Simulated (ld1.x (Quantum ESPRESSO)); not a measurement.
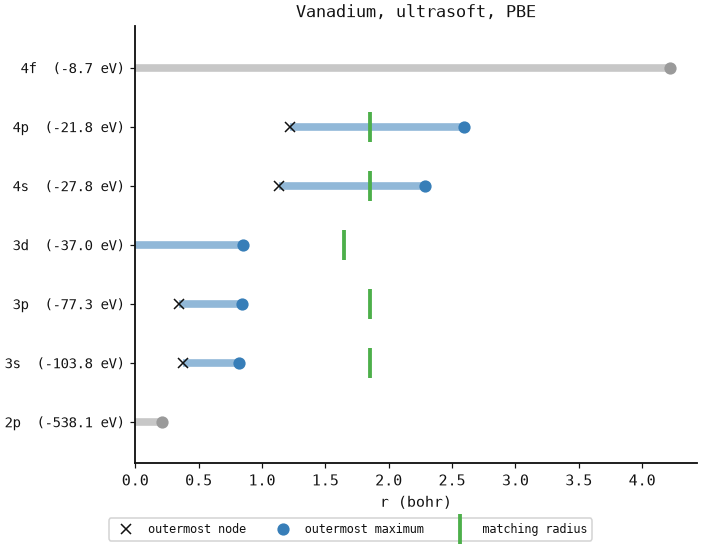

*Outer shells of the all-electron reference atom: each bar runs from the outermost node (or the nucleus) to the outermost maximum of u(r); the tick is the radius chosen for the pseudo-wave. Shells without a tick have no pseudo-wave of their own. Levels, nodes and maxima are from ld1.x, scalar-relativistic.*

- Radii against the shells: 3s: 1.85 bohr, outside the maximum; 3p: 1.85 bohr, outside the maximum; 3d: 1.65 bohr, outside the maximum; 4s: 1.85 bohr, between node and maximum; 4p: 1.85 bohr, between node and maximum. The s, p1/2 and p3/2 channels couldn't be tested for ghost states or cutoffs, since the overlap operator isn't positive definite there.

**Pseudopotential generation for V (part 1 of 2)**

System: vanadium (V, Z = 23), core [Ne], reference valence 3s2 3p6 3d2 4s0 4p0 (an ion of charge +3), valence charge 13.
Method: ultrasoft potential, PBE, fully relativistic, made with ld1.x (Quantum ESPRESSO) 7.5.

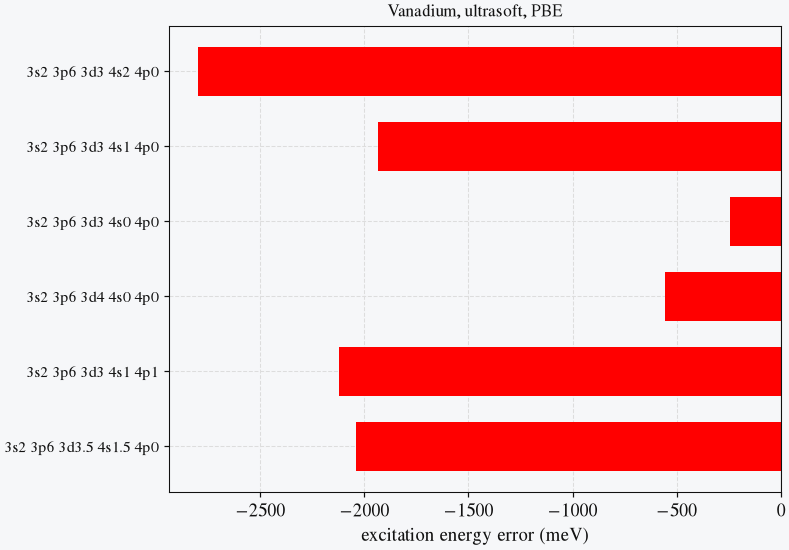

*Errors, all-electron minus pseudo, of the energies of valence configurations relative to the unpolarised reference 3s2 3p6 3d2 4s0 4p0. Not all tests gave a result: test run stopped at test 7 of 7 (negative rho).*

- Worst configuration: 3s2 3p6 3d3 4s2 4p0 (neutral): the error is -2798 meV on an all-electron energy of -50.93 eV relative to the reference, or 5.5 %.
- Errors in meV: 3s2 3p6 3d3 4s2 4p0: -2798; 3s2 3p6 3d3 4s1 4p0: -1936; 3s2 3p6 3d3 4s0 4p0: -245; 3s2 3p6 3d4 4s0 4p0: -554; 3s2 3p6 3d3 4s1 4p1: -2124; 3s2 3p6 3d3.5 4s1.5 4p0: -2039. The potential isn't sound: its overlap operator has a negative eigenvalue, -2.2e+02.

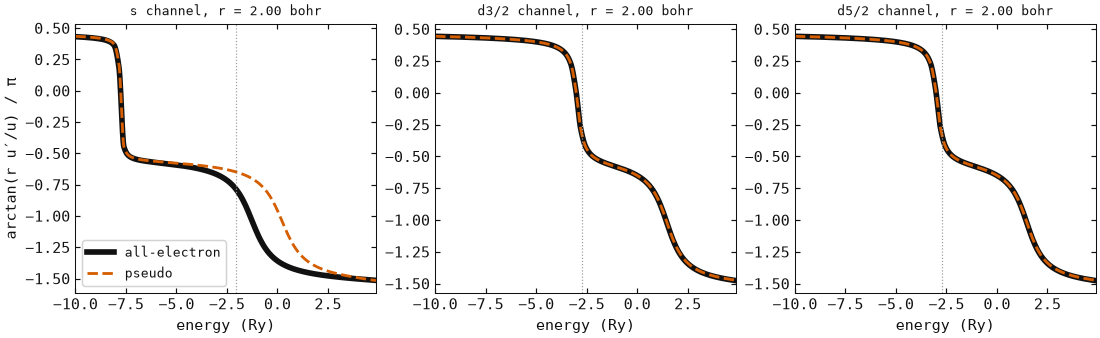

*Unwrapped phase arctan(r u′/u) in units of π against energy, all-electron (solid) and pseudo (dashed); the pseudo phase is matched to the all-electron one at the reference energy. Here u = r R(r). The dotted line marks the reference energy of the channel. Not drawn: p1/2: not judged; p3/2: not judged.*

- Poles, where the radial function vanishes at the test radius: s: all-electron at -7.5 and 3.8 Ry, pseudo at -7.5 and 4.2 Ry; d3/2: all-electron at -2.2 Ry, pseudo at -2.2 Ry; d5/2: all-electron at -2.2 Ry, pseudo at -2.2 Ry.
- Range over which the phases agree within 0.05 rad: s: nowhere near the reference energy; d3/2: over the whole range drawn; d5/2: over the whole range drawn.

These pictures come from the run below.

## Input file
```
 &input
   title='V', zed=23., rel=2, dft='PBE', iswitch=3,
   config='[Ar] 3d2 4s0 4p0', rel_dist='average',
   nld=5, rlderiv=2.00, eminld=-10.0, emaxld=5.0, deld=0.04
 /
 &inputp
   pseudotype=3, tm=.true., lloc=-1, rcloc=1.45,
   nlcc=.true., new_core_ps=.true.,
   file_pseudopw='V.UPF', file_wfcaegen='ae.wfc', file_wfcncgen='nc.wfc', file_beta='beta', file_chi='chi', file_wfcusgen='us.wfc'
 /
6
3S  1  0   2.00   0.00  1.35  1.85  0.0
4S  2  0   0.00   0.00  1.35  1.85  0.0
3P  2  1   6.00   0.00  1.65  1.85  0.0
4P  3  1   0.00   0.00  1.65  1.85  0.0
3D  3  2   2.00   0.00  1.20  1.65  0.0
3D  3  2   0.00  -1.65  1.20  1.65  0.0
 &test
   configts(1)='3s2 3p6 3d2 4s0 4p0'
 /
```

## Input of the test run
```
 &input
   title='V', zed=23., rel=2, dft='PBE', iswitch=2,
   config='[Ar] 3d2 4s0 4p0', rel_dist='average'
 /
 &test
   file_pseudo='V.UPF', nconf=8,
   configts(1)='3s2 3p6 3d2 4s0 4p0',
   configts(2)='3s2 3p6 3d3 4s2 4p0',
   configts(3)='3s2 3p6 3d3 4s1 4p0',
   configts(4)='3s2 3p6 3d3 4s0 4p0',
   configts(5)='3s2 3p6 3d4 4s0 4p0',
   configts(6)='3s2 3p6 3d3 4s1 4p1',
   configts(7)='3s2 3p6 3d3.5 4s1.5 4p0',
   configts(8)='3s2 3p6 3d1 4s0 4p0'
 /
```

Launched with:
```bash
ld1.x < V.in > V.out
```

## Log
```
     Program LD1 v.7.5
     --------------------------- All-electron run ----------------------------

     V
     dirac relativistic calculation

     atomic number is 23.00
     dft =PBE   lsd =0 sic =0 latt =0  beta=0.20 tr2=1.0E-14
     Exchange-correlation= PBE
                           (   1   4   3   4   0   0   0)
     mesh =1181 r(mesh) = 100.93793 a.u. xmin = -7.00 dx = 0.01250
     1 Ry =  13.60569312 eV, c = 137.03599908

     n l j   nl                  e(Ry)          e(Ha)          e(eV)
     Spin orbit split results
     1 0 0.5 1S 1( 2.00)      -396.7693      -198.3846     -5398.3207
     2 0 0.5 2S 1( 2.00)       -46.8532       -23.4266      -637.4696
     2 1 0.5 2P 1( 2.00)       -39.8878       -19.9439      -542.7008
     2 1 1.5 2P 1( 4.00)       -39.3661       -19.6830      -535.6029
     3 0 0.5 3S 1( 2.00)        -7.6276        -3.8138      -103.7791
     3 1 0.5 3P 1( 2.00)        -5.7227        -2.8613       -77.8611
     3 1 1.5 3P 1( 4.00)        -5.6591        -2.8295       -76.9954
     3 2 1.5 3D 1( 0.80)        -2.7199        -1.3599       -37.0058
     3 2 2.5 3D 1( 1.20)        -2.7137        -1.3568       -36.9214
     4 0 0.5 4S 1( 0.00)        -2.0402        -1.0201       -27.7589
     4 1 0.5 4P 1( 0.00)        -1.6099        -0.8049       -21.9037
     4 1 1.5 4P 1( 0.00)        -1.6011        -0.8005       -21.7838
     Averaged results
     1 0     1S 1( 2.00)      -396.7693      -198.3846     -5398.3207
     2 0     2S 1( 2.00)       -46.8532       -23.4266      -637.4696
     2 1     2P 1( 6.00)       -39.5400       -19.7700      -537.9689
     3 0     3S 1( 2.00)        -7.6276        -3.8138      -103.7791
     3 1     3P 1( 6.00)        -5.6803        -2.8401       -77.2840
     3 2     3D 1( 2.00)        -2.7162        -1.3581       -36.9552
     4 0     4S 1( 0.00)        -2.0402        -1.0201       -27.7589
     4 1     4P 1( 0.00)        -1.6040        -0.8020       -21.8237

     final scf error:  6.6E-15 reached in  15 iterations

     Etot =   -1894.292976 Ry,    -947.146488 Ha,  -25773.168914 eV

     Ekin =    1914.792223 Ry,     957.396112 Ha,   26052.075383 eV
     Encl =   -4461.756078 Ry,   -2230.878039 Ha,  -60705.283991 eV
     Eh   =     741.207066 Ry,     370.603533 Ha,   10084.635882 eV
     Exc  =     -88.536187 Ry,     -44.268093 Ha,   -1204.596188 eV

     normalization and overlap integrals

     s(1S/1S) =  1.000000  <r> =   0.0664  <r2> =    0.0059  r(max) =   0.0435
     s(2S/2S) =  1.000000  <r> =   0.3080  <r2> =    0.1122  r(max) =   0.2565
     s(2P/2P) =  1.000000  <r> =   0.2722  <r2> =    0.0914  r(max) =   0.2074
     s(2P/2P) =  1.000000  <r> =   0.2749  <r2> =    0.0931  r(max) =   0.2100
     s(3S/3S) =  1.000000  <r> =   0.9370  <r2> =    1.0101  r(max) =   0.8204
     s(3P/3P) =  1.000000  <r> =   0.9885  <r2> =    1.1448  r(max) =   0.8307
     s(3P/3P) =  1.000000  <r> =   0.9961  <r2> =    1.1622  r(max) =   0.8411
     s(3D/3D) =  1.000000  <r> =   1.1782  <r2> =    1.7258  r(max) =   0.8517
     s(3D/3D) =  1.000000  <r> =   1.1808  <r2> =    1.7334  r(max) =   0.8517
     s(4S/4S) =  1.000000  <r> =   2.5137  <r2> =    7.1052  r(max) =   2.2865
     s(4P/4P) =  1.000000  <r> =   2.8382  <r2> =    9.0933  r(max) =   2.5587
     s(4P/4P) =  1.000000  <r> =   2.8524  <r2> =    9.1839  r(max) =   2.5909

     ------------------------ End of All-electron run ------------------------

     --------------------- Generating US pseudopotential ---------------------

      Generating local potential from pseudized AE potential:
      Matching radius rcloc =   1.4500

      Local pseudo, rcloc= 1.440 Estimated cut-off energy=    11.20 Ry

      Computing core charge for nlcc:

       r > 0.49 : true rho core
      Core charge pseudized with two Bessel functions
      Integrated core pseudo-charge :   6.42

     Fully relativistic calculation: |psi|^2

     Wfc 3S LC norm =  0.99974229 SC norm =  0.00025752 missing  0.00000020

     Wfc 4S LC norm =  0.99994804 SC norm =  0.00004678 missing  0.00000519

     Wfc 3P LC norm =  0.99977361 SC norm =  0.00022621 missing  0.00000017

     Wfc 3P LC norm =  0.99977631 SC norm =  0.00022311 missing  0.00000058

     Wfc 4P LC norm =  0.99995699 SC norm =  0.00004193 missing  0.00000107

     Wfc 4P LC norm =  0.99995727 SC norm =  0.00003414 missing  0.00000859

     Wfc 3D LC norm =  0.99985187 SC norm =  0.00014803 missing  0.00000009

     Wfc 3D LC norm =  0.99985243 SC norm =  0.00014451 missing  0.00000306

      Wfc   3S  rcut= 1.336  Using Troullier-Martins method
      Wfc-us  3S rcutus= 1.849  Estimated cut-off energy=    16.60 Ry

      Wfc   4S  rcut= 1.336  Using Troullier-Martins method
      Wfc-us  4S rcutus= 1.849  Estimated cut-off energy=    34.61 Ry

      Wfc   3P  rcut= 1.632  Using Troullier-Martins method
      Wfc-us  3P rcutus= 1.849  Estimated cut-off energy=    25.30 Ry

      Wfc   3P  rcut= 1.632  Using Troullier-Martins method
      Wfc-us  3P rcutus= 1.849  Estimated cut-off energy=    25.27 Ry

      Wfc   4P  rcut= 1.632  Using Troullier-Martins method
      Wfc-us  4P rcutus= 1.849  Estimated cut-off energy=    48.42 Ry

      Wfc   4P  rcut= 1.632  Using Troullier-Martins method
      Wfc-us  4P rcutus= 1.849  Estimated cut-off energy=    48.36 Ry

      Wfc   3D  rcut= 1.209  Using Troullier-Martins method
      Wfc-us  3D rcutus= 1.632  Estimated cut-off energy=    43.80 Ry

      Wfc   3D  rcut= 1.209  Using Troullier-Martins method
      Wfc-us  3D rcutus= 1.632  Estimated cut-off energy=    43.79 Ry

      Wfc   3D  rcut= 1.209  Using Troullier-Martins method
      Wfc-us  3D rcutus= 1.632  Estimated cut-off energy=    57.97 Ry

      Wfc   3D  rcut= 1.209  Using Troullier-Martins method
      Wfc-us  3D rcutus= 1.632  Estimated cut-off energy=    57.69 Ry

     ------------------- End of pseudopotential generation -------------------

     --------------------------- All-electron run ----------------------------

     V
     dirac relativistic calculation

     atomic number is 23.00
     dft =PBE   lsd =0 sic =0 latt =0  beta=0.20 tr2=1.0E-14
     Exchange-correlation= PBE
                           (   1   4   3   4   0   0   0)
     mesh =1181 r(mesh) = 100.93793 a.u. xmin = -7.00 dx = 0.01250
     1 Ry =  13.60569312 eV, c = 137.03599908

     n l j   nl                  e(Ry)          e(Ha)          e(eV)
     Spin orbit split results
     1 0 0.5 1S 1( 2.00)      -396.7693      -198.3846     -5398.3207
     2 0 0.5 2S 1( 2.00)       -46.8532       -23.4266      -637.4696
     2 1 0.5 2P 1( 2.00)       -39.8878       -19.9439      -542.7008
     2 1 1.5 2P 1( 4.00)       -39.3661       -19.6830      -535.6029
     3 0 0.5 3S 1( 2.00)        -7.6276        -3.8138      -103.7791
     3 1 0.5 3P 1( 2.00)        -5.7227        -2.8613       -77.8611
     3 1 1.5 3P 1( 4.00)        -5.6591        -2.8295       -76.9954
     3 2 1.5 3D 1( 0.80)        -2.7199        -1.3599       -37.0058
     3 2 2.5 3D 1( 1.20)        -2.7137        -1.3568       -36.9214
     4 0 0.5 4S 1( 0.00)        -2.0402        -1.0201       -27.7589
     4 1 0.5 4P 1( 0.00)        -1.6099        -0.8049       -21.9037
     4 1 1.5 4P 1( 0.00)        -1.6011        -0.8005       -21.7838
     Averaged results
     1 0     1S 1( 2.00)      -396.7693      -198.3846     -5398.3207
     2 0     2S 1( 2.00)       -46.8532       -23.4266      -637.4696
     2 1     2P 1( 6.00)       -39.5400       -19.7700      -537.9689
     3 0     3S 1( 2.00)        -7.6276        -3.8138      -103.7791
     3 1     3P 1( 6.00)        -5.6803        -2.8401       -77.2840
     3 2     3D 1( 2.00)        -2.7162        -1.3581       -36.9552
     4 0     4S 1( 0.00)        -2.0402        -1.0201       -27.7589
     4 1     4P 1( 0.00)        -1.6040        -0.8020       -21.8237

     final scf error:  6.6E-15 reached in  15 iterations

     Etot =   -1894.292976 Ry,    -947.146488 Ha,  -25773.168914 eV

     Ekin =    1914.792223 Ry,     957.396112 Ha,   26052.075383 eV
     Encl =   -4461.756078 Ry,   -2230.878039 Ha,  -60705.283991 eV
     Eh   =     741.207066 Ry,     370.603533 Ha,   10084.635882 eV
     Exc  =     -88.536187 Ry,     -44.268093 Ha,   -1204.596188 eV

     normalization and overlap integrals

     s(1S/1S) =  1.000000  <r> =   0.0664  <r2> =    0.0059  r(max) =   0.0435
     s(2S/2S) =  1.000000  <r> =   0.3080  <r2> =    0.1122  r(max) =   0.2565
     s(2P/2P) =  1.000000  <r> =   0.2722  <r2> =    0.0914  r(max) =   0.2074
     s(2P/2P) =  1.000000  <r> =   0.2749  <r2> =    0.0931  r(max) =   0.2100
     s(3S/3S) =  1.000000  <r> =   0.9370  <r2> =    1.0101  r(max) =   0.8204
     s(3P/3P) =  1.000000  <r> =   0.9885  <r2> =    1.1448  r(max) =   0.8307
     s(3P/3P) =  1.000000  <r> =   0.9961  <r2> =    1.1622  r(max) =   0.8411
     s(3D/3D) =  1.000000  <r> =   1.1782  <r2> =    1.7258  r(max) =   0.8517
     s(3D/3D) =  1.000000  <r> =   1.1808  <r2> =    1.7334  r(max) =   0.8517
     s(4S/4S) =  1.000000  <r> =   2.5137  <r2> =    7.1052  r(max) =   2.2865
     s(4P/4P) =  1.000000  <r> =   2.8382  <r2> =    9.0933  r(max) =   2.5587
     s(4P/4P) =  1.000000  <r> =   2.8524  <r2> =    9.1839  r(max) =   2.5909

     ------------------------ End of All-electron run ------------------------

     Computing logarithmic derivative in   2.00526
     Computing logarithmic derivative in   2.00526
     Computing the partial wave expansion
     R is outside the sphere for l=    0 j= 0.50
     R is outside the sphere for l=    0 j= 0.50
     R is outside the sphere for l=    1 j= 0.50
     R is outside the sphere for l=    1 j= 0.50
     R is outside the sphere for l=    1 j= 1.50
     R is outside the sphere for l=    1 j= 1.50
     R is outside the sphere for l=    2 j= 1.50
     R is outside the sphere for l=    2 j= 1.50
     R is outside the sphere for l=    2 j= 2.50
     R is outside the sphere for l=    2 j= 2.50

     ---------------------- Testing the pseudopotential ----------------------

     V
     dirac relativistic calculation

     atomic number is 23.00   valence charge is 13.00
     dft =PBE   lsd =0 sic =0 latt =0  beta=0.20 tr2=1.0E-14
     mesh =1181 r(mesh) = 100.93793 xmin = -7.00 dx = 0.01250

     n l  j  nl             e AE (Ry)       e PS (Ry)    De AE-PS (Ry)
     1 0 0.5 3S   1( 2.00)       -7.62762       -7.62762       -0.00000
     2 1 0.5 3P   1( 2.00)       -5.72269       -5.72269       -0.00000
     2 1 1.5 3P   1( 4.00)       -5.65906       -5.65906       -0.00000
     3 2 1.5 3D   1( 0.80)       -2.71988       -2.71988       -0.00000
     3 2 2.5 3D   1( 1.20)       -2.71367       -2.71368        0.00001
     2 0 0.5 4S   1( 0.00)       -2.04024       -1.78891       -0.25133  !
     3 1 0.5 4P   1( 0.00)       -1.60989       -1.63960        0.02971  !
     3 1 1.5 4P   1( 0.00)       -1.60108       -1.64522        0.04414  !

     eps = 6.6E-16  iter =  3

     Etot =   -1894.292976 Ry,    -947.146488 Ha,  -25773.168914 eV
     Etotps =  -165.983826 Ry,     -82.991913 Ha,   -2258.324997 eV

     Ekin =      27.191202 Ry,      13.595601 Ha,     369.955144 eV
     Encl =    -260.361390 Ry,    -130.180695 Ha,   -3542.397179 eV
     Ehrt =      88.697258 Ry,      44.348629 Ha,    1206.787676 eV
     Ecxc =     -43.097767 Ry,     -21.548883 Ha,    -586.374990 eV
     (Ecc =     -26.496432 Ry,     -13.248216 Ha,    -360.502327 eV)
     Epseu=      21.586872 Ry,      10.793436 Ha,     293.704352 eV

     ---------------------- End of pseudopotential test ----------------------
```

## Output of the test run (extracts)
```
     ---------------------- Testing the pseudopotential ----------------------

     V
     dirac relativistic calculation

     atomic number is 23.00   valence charge is 13.00
     dft =PBE   lsd =0 sic =0 latt =0  beta=0.20 tr2=1.0E-14
     mesh =1181 r(mesh) = 100.93793 xmin = -7.00 dx = 0.01250

     n l  j  nl             e AE (Ry)       e PS (Ry)    De AE-PS (Ry)
     1 0 0.5 3S   1( 2.00)       -7.62762       -7.62762       -0.00000
     2 1 0.5 3P   1( 2.00)       -5.72269       -5.72269       -0.00000
     2 1 1.5 3P   1( 4.00)       -5.65906       -5.65906       -0.00000
     3 2 1.5 3D   1( 0.80)       -2.71988       -2.71988       -0.00000
     3 2 2.5 3D   1( 1.20)       -2.71367       -2.71368        0.00001
     2 0 0.5 4S   1( 0.00)       -2.04024       -1.78891       -0.25133  !
     3 1 0.5 4P   1( 0.00)       -1.60989       -1.63960        0.02971  !
     3 1 1.5 4P   1( 0.00)       -1.60108       -1.64522        0.04414  !

     eps = 6.6E-16  iter =  3

     Etot =   -1894.292976 Ry,    -947.146488 Ha,  -25773.168913 eV
     Etotps =  -165.983826 Ry,     -82.991913 Ha,   -2258.324997 eV

     Ekin =      27.191202 Ry,      13.595601 Ha,     369.955144 eV
     Encl =    -260.361390 Ry,    -130.180695 Ha,   -3542.397179 eV
     Ehrt =      88.697258 Ry,      44.348629 Ha,    1206.787676 eV
     Ecxc =     -43.097767 Ry,     -21.548883 Ha,    -586.374990 eV
     (Ecc =     -26.496432 Ry,     -13.248216 Ha,    -360.502327 eV)
     Epseu=      21.586872 Ry,      10.793436 Ha,     293.704352 eV

     ---------------------- End of pseudopotential test ----------------------

     ---------------------- Testing the pseudopotential ----------------------

     V
     dirac relativistic calculation

     atomic number is 23.00   valence charge is 13.00
     dft =PBE   lsd =0 sic =0 latt =0  beta=0.20 tr2=1.0E-14
     mesh =1181 r(mesh) = 100.93793 xmin = -7.00 dx = 0.01250

     n l  j  nl             e AE (Ry)       e PS (Ry)    De AE-PS (Ry)
     1 0 0.5 3S   1( 2.00)       -5.16126       -5.24526        0.08400  !
     2 1 0.5 3P   1( 2.00)       -3.27721       -3.36546        0.08825  !
     2 1 1.5 3P   1( 4.00)       -3.21608       -3.30456        0.08848  !
     3 2 1.5 3D   1( 1.20)       -0.38254       -0.47287        0.09033  !
     3 2 2.5 3D   1( 1.80)       -0.37771       -0.46802        0.09031  !
     2 0 0.5 4S   1( 2.00)       -0.34555       -0.30649       -0.03907  !
     3 1 0.5 4P   1( 0.00)       -0.10765       -0.11048        0.00283
     3 1 1.5 4P   1( 0.00)       -0.10537       -0.11539        0.01002  !

     eps = 3.5E-15  iter = 15

     Etot =   -1898.036111 Ry,    -949.018055 Ha,  -25824.096860 eV
     Etotps =  -169.521342 Ry,     -84.760671 Ha,   -2306.455353 eV
     dEtot_ae =      -3.743135 Ry
     dEtot_ps =      -3.537516 Ry,   Delta E=      -0.205619 Ry

     Ekin =      30.048213 Ry,      15.024106 Ha,     408.826763 eV
     Encl =    -292.358244 Ry,    -146.179122 Ha,   -3977.736553 eV
     Ehrt =     115.049524 Ry,      57.524762 Ha,    1565.328512 eV
     Ecxc =     -44.841633 Ry,     -22.420816 Ha,    -610.101494 eV
     (Ecc =     -26.496432 Ry,     -13.248216 Ha,    -360.502327 eV)
     Epseu=      22.580799 Ry,      11.290399 Ha,     307.227419 eV

     ---------------------- End of pseudopotential test ----------------------
```

(Continued in part 2.) Outcome of the run: generated, but the overlap operator is not positive, so unusable.

The calculation behind this needed 2 s of wall time on one thread (processor not recorded).
